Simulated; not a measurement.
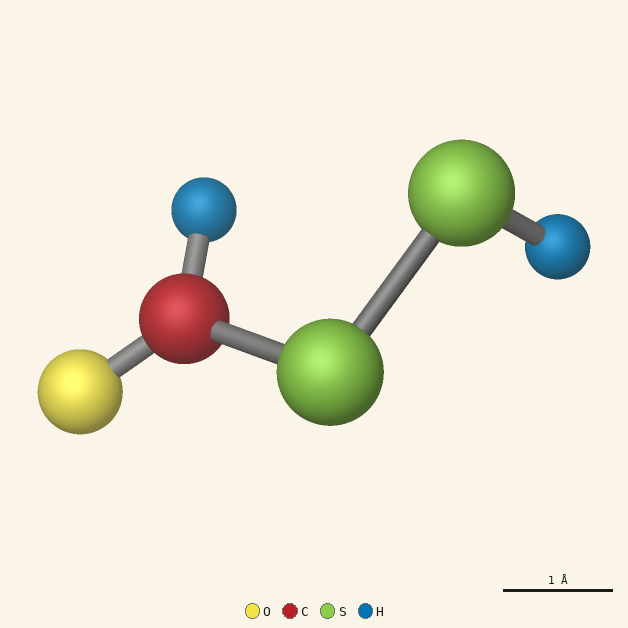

Starting geometry of the run.

Input file:

```yaml
crystal:
  periodic: [false, false, false]
  atoms:
    - {symbol: O, position_ang: [1.203390, -1.947740, 0.225470]}
    - {symbol: C, position_ang: [0.763500, -0.847570, 0.156310]}
    - {symbol: S, position_ang: [-0.587430, -0.395070, -0.908550]}
    - {symbol: S, position_ang: [-0.730370, 1.608850, -0.508560]}
    - {symbol: H, position_ang: [1.128880, 0.028060, 0.713240]}
    - {symbol: H, position_ang: [-1.777980, 1.553470, 0.322080]}
basis:
  gaussian: {orbitals: def2-TZVP}
hamiltonian: {xc: pbe0, dispersion: d4}
relax: {f_tol: 0.005, max_steps: 200}
```

Command:

```sh
dft run in.yaml --threads 2 --pin off --events-out ev --progress --plain --max-ram 4352MiB
```

Result (its end):

```
961 factors; their error is unknown
mean field -24778.23177174 eV, -910.5832223228 hartree, gradient 2.6e-5 eV, S^2 0.000000; 1 other end points of the search recorded, 0 dependent functions left out
the calculation of the forces begins
reference -24778.23179481 eV, -910.5832231704 hartree; 24, 24 occupied and 124, 124 virtual orbitals, 961 factors
Total energy: -24778.35212030 eV, -910.5876450508 hartree
Atom 0 at     1.190099    -1.939243     0.227473 Å, force    -0.000939     0.000473     0.000079 eV/Å
Atom 1 at     0.754863    -0.834279     0.159908 Å, force     0.000023    -0.002348    -0.003125 eV/Å
Atom 2 at    -0.577688    -0.393572    -0.947878 Å, force     0.000536    -0.001377     0.000070 eV/Å
Atom 3 at    -0.760385     1.602287    -0.567491 Å, force     0.000206     0.000388    -0.000939 eV/Å
Atom 4 at     1.107247     0.036480     0.747739 Å, force     0.001879     0.001772     0.002915 eV/Å
Atom 5 at    -1.714148     1.528327     0.380240 Å, force    -0.001706     0.001092     0.001000 eV/Å
Dipole moment:    -0.244413     0.456004     0.176526 e Å
```

Time and hardware: the PBE0-D4/def2-TZVP relaxation behind this (6 atoms in its input) took 24 s on 2 threads of Arm Neoverse V2. The host was shared, and the program was a development build.
